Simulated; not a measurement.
Geometry relaxation, with input and output: Mg$_{3}$CdSe$_{4}$ (part 1 of 2)

Mg$_{3}$CdSe$_{4}$ (P-43m, 8 atoms in the cell), computed with DFT PBE, scalar-relativistic, plane waves, PAW, no spin polarisation.

The structure was made by a generator, so it may or may not be a known phase.

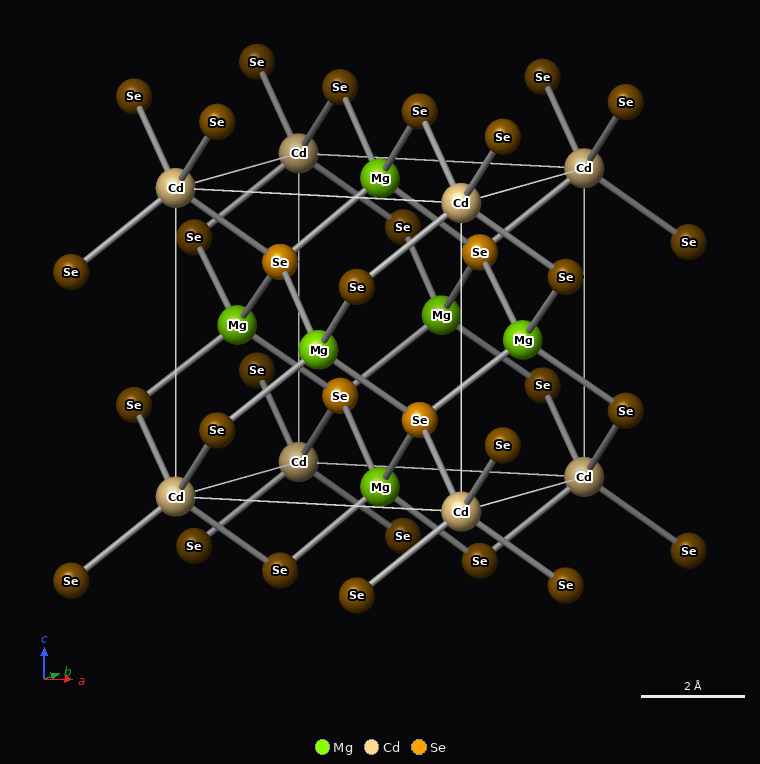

Figure 1. The input geometry (ball-and-stick view of the cell of the calculation, seen at an oblique angle; neighbours outside the cell are drawn fainter). An atom can appear more than once, as a periodic image. Near neighbours in the periodic cell (some may lie outside the picture): Mg has 4 Se at 2.60 Å; Cd has 4 Se at 2.68 Å; Se has 1 Cd at 2.68 Å and 3 Mg at 2.60 Å.

### Input file
```yaml
crystal:
  lattice:
    - [6.0437947, 0.0, 0.0]
    - [0.0, 6.0437947, 0.0]
    - [0.0, 0.0, 6.0437947]
  atoms:
    - { symbol: Mg, position: [0.0, 0.5, 0.5] }
    - { symbol: Mg, position: [0.5, 0.0, 0.5] }
    - { symbol: Mg, position: [0.5, 0.5, 0.0] }
    - { symbol: Cd, position: [0.0, 0.0, 0.0] }
    - { symbol: Se, position: [0.255646, 0.255646, 0.744354] }
    - { symbol: Se, position: [0.255646, 0.744354, 0.255646] }
    - { symbol: Se, position: [0.744354, 0.255646, 0.255646] }
    - { symbol: Se, position: [0.744354, 0.744354, 0.744354] }
basis:
  ecutwfc: 420
kpoints:
  mp_grid: { grid: [6, 6, 6] }
hamiltonian:
  xc: pbe
scf:
  occupations: { method: fixed }
output:
  forces: true
  stress: true
  eigenvalues: true
relax:
  adjacent_minimum: "off"
  f_tol: 0.001
  max_steps: 60
  cell: { stress_tol: 0.01 }
```

Run as:
```bash
dft run input.yaml --threads 4 --pin off --max-ram 8192MiB --backend cpu --events-out ev --progress --plain --runs-dir out
```

### Output
```
Engine: dft, x86_64-unknown-linux-gnu
Pseudopotentials: kind: paw
Pseudopotential: Mg, paw, valence charge 10, recommended cutoff 420 eV (normal), Mg.paw
Pseudopotential: Cd, paw, valence charge 20, recommended cutoff 420 eV (normal), Cd.paw
Pseudopotential: Se, paw, valence charge 16, recommended cutoff 420 eV (normal), Se.paw
Functional definition: PBE
  parameter kappa = 0.804
  parameter beta = 0.06672455060314922
  exchange = pbe_x(kappa = kappa, mu = beta*pi^2/3)
  correlation = pbe_c(beta = beta)
Crystal: 8 atoms, lattice volume = 220.764 Å³
Basis set: ecut = 420 eV, 4337 PW (Γ), exchange–correlation on 90×90×90 points (8 copies of the dense FFT grid, shifted against one another)
Bands: 69, of which v1, the nominal top of the filled ones, is band 57 counted from 1 (56 counted from 0)
Symmetry: 24 space group operations
Space group: P-43m (ITA 215), of the structure as read, at distance tolerance 6.0e-5 Å
k-points: 20 of 216 (time reversal used)
Non-local potential: Mg, projectors of the file, l = 0: 3, l = 1: 2, l = 2: 1
Non-local potential: Cd, projectors of the file, l = 0: 3, l = 1: 2, l = 2: 2, l = 3: 1
Non-local potential: Se, projectors of the file, l = 0: 2, l = 1: 2, l = 2: 3, l = 3: 1
PAW form: soft (Blöchl's): semilocal exchange-correlation on the pseudo side does not see the compensation charge
PAW one-centre angular grid: Mg, 110 points (default); XC on 64 Gauss nodes
PAW one-centre angular grid: Cd, 590 points (default); XC on 64 Gauss nodes
PAW one-centre angular grid: Se, 590 points (default); XC on 64 Gauss nodes
Initial density: superposition of atomic densities (neutral atoms: chi_scale 0, normalization atom), corrected by the library's trained network
Initial wavefunctions: pseudopotential atomic-orbital guess
Functional: x = pbe(κ = 0.804, μ = 0.2195149727645171), c = pbe(β = 0.06672455060314922)
SCF iter   1: F=—  HF=-35910.960084 eV  |F-HF|=—  |Δ(HF+E_count)|=         —  Δρ=6.58e-4  dr2=1.87e-3  ethr=1.77e-3  ⟨swp⟩=5.0  Hψ=4141  notcnv=0  defer=178
preconditioner: auto → Resta (q_TF=auto, 2.444 Å⁻¹)  ε∞=3.3  [insulator: Δε(μ)=1.926 eV  Ē_g=10.572 eV  n_scr=56 (ndim 8)  ℏωp=16.2 eV  f_vac=0.156  ε∞_Penn≈3.3]
SCF iter   2: F=—  HF=-35910.961207 eV  |F-HF|=—  |Δ(HF+E_count)|=   1.12e-3  Δρ=3.40e-4  dr2=4.65e-4  ethr=1.64e-6  ⟨swp⟩=3.0  Hψ=2398  notcnv=0  defer=193
SCF iter   3: F=—  HF=-35910.961128 eV  |F-HF|=—  |Δ(HF+E_count)|=   7.85e-5  Δρ=1.36e-4  dr2=3.04e-5  ethr=4.08e-7  ⟨swp⟩=2.0  Hψ=1737  notcnv=0  defer=193
SCF iter   4: F=—  HF=-35910.961074 eV  |F-HF|=—  |Δ(HF+E_count)|=   5.37e-5  Δρ=5.36e-5  dr2=7.97e-6  ethr=2.66e-8  ⟨swp⟩=2.0  Hψ=2226  notcnv=0  defer=145
SCF iter   5: F=—  HF=-35910.961082 eV  |F-HF|=—  |Δ(HF+E_count)|=   7.40e-6  Δρ=2.06e-5  dr2=1.05e-6  ethr=7.00e-9  ⟨swp⟩=2.0  Hψ=1681  notcnv=0  defer=149
SCF iter   6: F=-35910.961083 eV  HF=-35910.961082 eV  |F-HF|=1.33e-7  |Δ(HF+E_count)|=   7.68e-7  Δρ=5.44e-6  dr2=8.34e-8  ethr=8.77e-11  ⟨swp⟩=10.9  Hψ=7893  notcnv=0
SCF 1 converged in 6 iterations: F = -35910.961083 eV  dr2 = 8.34e-8
  greatest PAW one-centre occupation: 1.000 electrons in one spin orbital (limit 2), on the Cd atom at site 3 (counted from 0), in its partial waves of l = 0
relax step   1: F+E_penalty+E_count = -35910.96108257 eV  Δ(F+E_penalty+E_count) = +0.000e0 eV  max|allowed force component| = 6.434e-3 eV/Å  Δτ_max = 0.0000 Å  P = +0.001 GPa  Ω = 220.764 Å³  (6 SCF iters, dr2 threshold 1.00e-7 eV, accepted)
Crystal: 8 atoms, lattice volume = 220.801 Å³
Basis set: ecut = 420 eV, 4385 PW (Γ), exchange–correlation on 90×90×90 points (8 copies of the dense FFT grid, shifted against one another)
Initial density: handed on by an earlier stage of this run
Initial wavefunctions: those handed on with the density
iter 1 solved again at ethr=2.69e-8 eV; its pass at ethr=3.10e-3 eV (dr2=3.07e-5 eV) is discarded
SCF iter   1: F=—  HF=-35910.961158 eV  |F-HF|=—  |Δ(HF+E_count)|=         —  Δρ=1.47e-4  dr2=3.03e-5  ethr=2.69e-8  ⟨swp⟩=2.0  Hψ=4081  notcnv=0  defer=190
preconditioner: auto → Resta (q_TF=auto, 2.444 Å⁻¹)  ε∞=3.3  [insulator: Δε(μ)=1.933 eV  Ē_g=10.564 eV  n_scr=56 (ndim 8)  ℏωp=16.2 eV  f_vac=0.153  ε∞_Penn≈3.3]
SCF iter   2: F=—  HF=-35910.961150 eV  |F-HF|=—  |Δ(HF+E_count)|=   8.22e-6  Δρ=6.87e-5  dr2=5.55e-6  ethr=2.66e-8  ⟨swp⟩=2.0  Hψ=1584  notcnv=0  defer=121
SCF iter   3: F=—  HF=-35910.961094 eV  |F-HF|=—  |Δ(HF+E_count)|=   5.62e-5  Δρ=1.25e-5  dr2=3.08e-7  ethr=4.87e-9  ⟨swp⟩=2.0  Hψ=2259  notcnv=0  defer=121
SCF iter   4: F=—  HF=-35910.961094 eV  |F-HF|=—  |Δ(HF+E_count)|=   1.83e-7  Δρ=4.26e-6  dr2=3.74e-8  ethr=2.70e-10  ⟨swp⟩=2.0  Hψ=2259  notcnv=0  defer=121
SCF iter   5: F=—  HF=-35910.961094 eV  |F-HF|=—  |Δ(HF+E_count)|=   1.10e-8  Δρ=1.46e-6  dr2=4.96e-9  ethr=3.28e-11  ⟨swp⟩=2.0  Hψ=2259  notcnv=0  defer=121
SCF iter   6: F=-35910.961094 eV  HF=-35910.961094 eV  |F-HF|=4.29e-10  |Δ(HF+E_count)|=   5.67e-9  Δρ=4.70e-7  dr2=4.43e-10  ethr=2.27e-12  ⟨swp⟩=8.4  Hψ=6606  notcnv=0
SCF 2 converged in 6 iterations: F = -35910.961094 eV  dr2 = 4.43e-10
relax step   2: F+E_penalty+E_count = -35910.96109393 eV  Δ(F+E_penalty+E_count) = -1.136e-5 eV  max|allowed force component| = 4.606e-3 eV/Å  Δτ_max = 0.0024 Å  P = -0.011 GPa  Ω = 220.801 Å³  energy of the carried Pulay correction = -2.883e-6 eV  (6 SCF iters, dr2 threshold 2.59e-9 eV, accepted)
Crystal: 8 atoms, lattice volume = 220.760 Å³
iter 1 solved again at ethr=4.76e-9 eV; its pass at ethr=3.10e-3 eV (dr2=5.43e-6 eV) is discarded
SCF iter   1: F=—  HF=-35910.961125 eV  |F-HF|=—  |Δ(HF+E_count)|=         —  Δρ=6.14e-5  dr2=5.38e-6  ethr=4.76e-9  ⟨swp⟩=2.0  Hψ=4873  notcnv=0  defer=121
preconditioner: auto → Resta (q_TF=auto, 2.444 Å⁻¹)  ε∞=3.4  [insulator: Δε(μ)=1.934 eV  Ē_g=10.565 eV  n_scr=56 (ndim 8)  ℏωp=16.2 eV  f_vac=0.153  ε∞_Penn≈3.4]
SCF iter   2: F=—  HF=-35910.961115 eV  |F-HF|=—  |Δ(HF+E_count)|=   1.03e-5  Δρ=2.90e-5  dr2=1.00e-6  ethr=4.72e-9  ⟨swp⟩=2.0  Hψ=1594  notcnv=0  defer=121
SCF iter   3: F=—  HF=-35910.961115 eV  |F-HF|=—  |Δ(HF+E_count)|=   9.35e-8  Δρ=5.07e-6  dr2=5.32e-8  ethr=8.80e-10  ⟨swp⟩=2.0  Hψ=2259  notcnv=0  defer=121
SCF iter   4: F=—  HF=-35910.961115 eV  |F-HF|=—  |Δ(HF+E_count)|=   2.77e-8  Δρ=1.62e-6  dr2=4.98e-9  ethr=4.67e-11  ⟨swp⟩=2.0  Hψ=1677  notcnv=0  defer=121
SCF iter   5: F=-35910.961115 eV  HF=-35910.961115 eV  |F-HF|=4.37e-11  |Δ(HF+E_count)|=  4.80e-10  Δρ=5.42e-7  dr2=7.28e-10  ethr=1.16e-12  ⟨swp⟩=7.5  Hψ=6438  notcnv=0
SCF 3 converged in 5 iterations: F = -35910.961115 eV  dr2 = 7.28e-10
relax step   3: F+E_penalty+E_count = -35910.96111469 eV  Δ(F+E_penalty+E_count) = -2.076e-5 eV  max|allowed force component| = 1.625e-6 eV/Å  Δτ_max = 0.0010 Å  P = -0.001 GPa  Ω = 220.760 Å³  energy of the carried Pulay correction = +3.394e-7 eV  (5 SCF iters, dr2 threshold 1.33e-9 eV, accepted)
Initial wavefunctions: pseudopotential atomic-orbital guess (no wavefunctions were taken with the density)
iter 1 solved again at ethr=4.50e-8 eV; its pass at ethr=3.10e-3 eV (dr2=5.13e-5 eV) is discarded
SCF iter   1: F=—  HF=-35910.961185 eV  |F-HF|=—  |Δ(HF+E_count)|=         —  Δρ=1.17e-6  dr2=1.72e-9  ethr=4.50e-8  ⟨swp⟩=3.5  Hψ=7418  notcnv=0  defer=195
eigensolver tolerance schedule: the retry pair's looser diagonalisation over-reported the residual by 29880.00 of it (diagonalisation noise at 0.77 of the residual, at the tolerance the schedule requests for it); recorded, not acted on — ethr = c·dr2/N_el stays at c = 1.0e-1
preconditioner: auto → Resta (q_TF=auto, 2.444 Å⁻¹)  ε∞=3.3  [insulator: Δε(μ)=1.934 eV  Ē_g=10.574 eV  n_scr=56 (ndim 8)  ℏωp=16.2 eV  f_vac=0.153  ε∞_Penn≈3.3]
SCF iter   2: F=—  HF=-35910.961115 eV  |F-HF|=—  |Δ(HF+E_count)|=   6.99e-5  Δρ=6.41e-7  dr2=5.22e-10  ethr=1.51e-12  ⟨swp⟩=3.8  Hψ=3582  notcnv=0  defer=175
SCF iter   3: F=—  HF=-35910.961115 eV  |F-HF|=—  |Δ(HF+E_count)|=  2.04e-10  Δρ=3.92e-7  dr2=2.29e-10  ethr=1.00e-12  ⟨swp⟩=2.0  Hψ=2355  notcnv=0  defer=175
SCF iter   4: F=—  HF=-35910.961115 eV  |F-HF|=—  |Δ(HF+E_count)|=  8.73e-11  Δρ=9.03e-8  dr2=2.14e-11  ethr=1.00e-12  ⟨swp⟩=2.0  Hψ=1881  notcnv=0  defer=175
SCF iter   5: F=—  HF=-35910.961115 eV  |F-HF|=—  |Δ(HF+E_count)|=  2.91e-11  Δρ=9.22e-8  dr2=1.01e-11  ethr=1.00e-12  ⟨swp⟩=1.0  Hψ=1261  notcnv=0  defer=175
SCF iter   6: F=-35910.961115 eV  HF=-35910.961115 eV  |F-HF|=1.46e-11  |Δ(HF+E_count)|=  7.28e-12  Δρ=5.46e-8  dr2=3.06e-12  ethr=1.00e-12  ⟨swp⟩=12.0  Hψ=8106  notcnv=0
SCF 4 converged in 6 iterations: F = -35910.961115 eV  dr2 = 3.06e-12
relax step   4: F+E_penalty+E_count = -35910.96111469 eV  Δ(F+E_penalty+E_count) = -3.856e-10 eV  max|allowed force component| = 5.139e-6 eV/Å  Δτ_max = 0.0000 Å  P = -0.001 GPa  Ω = 220.760 Å³  stress off target by 7.92e-4 GPa  SCF on the basis re-selected at this cell (its energy is not comparable with the rows above)  (6 SCF iters)
```

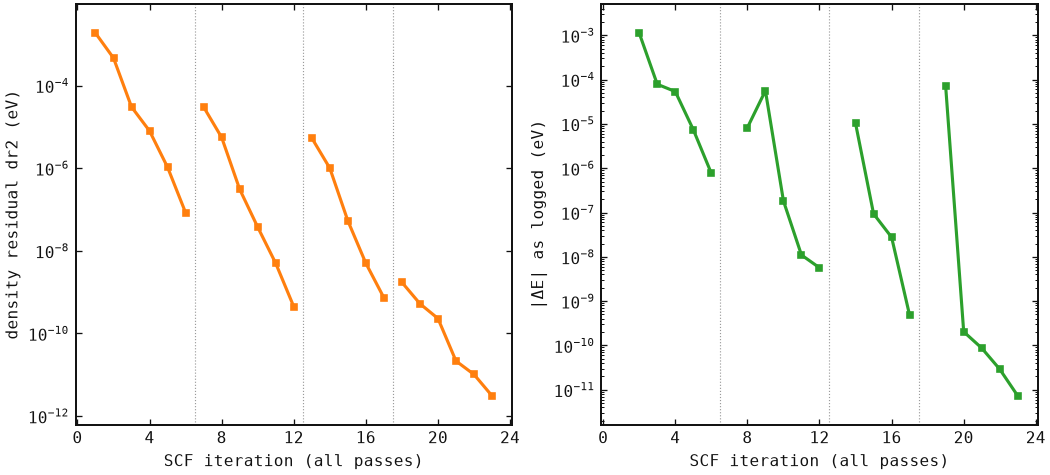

Figure 2. Convergence of the self-consistent field: density residual dr2 and size of the energy change against the SCF iteration. The dotted lines part the SCF passes of the relaxation: geometry steps, rejected trials and re-solves on a re-selected basis. The passes take 6, 6, 5 and 6 iterations.

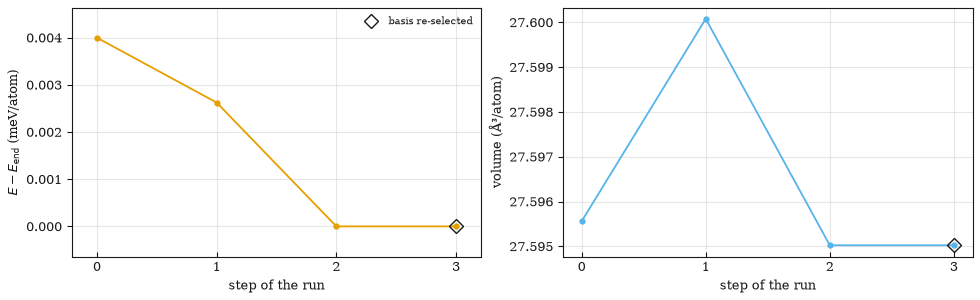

Figure 3. Progress of the relaxation, step by step (the first geometry is step 0 here and step 1 in the log). No atom moves by more than 0.005 Å. The cell stays as it was. The space group stays P-43m (No. 215). Over 2 geometry steps the energy falls by next to nothing (0.0 meV per atom). Largest force component: 0.0064 eV/Å at the start, under 0.0001 eV/Å at the end. Pressure: 0.00 GPa at the start and 0.00 GPa at the end. A last SCF at the same geometry on a re-selected plane-wave basis shifts the energy by next to nothing (0.0 meV per atom).

Timing: the PBE cell relaxation behind this (8 atoms in its input) took 24 s on 4 threads of Intel Xeon Platinum 8259CL (Skylake/Cascade Lake), with a peak memory of 0.83 GiB. The host was shared, so the time is rough. The program was a development build.
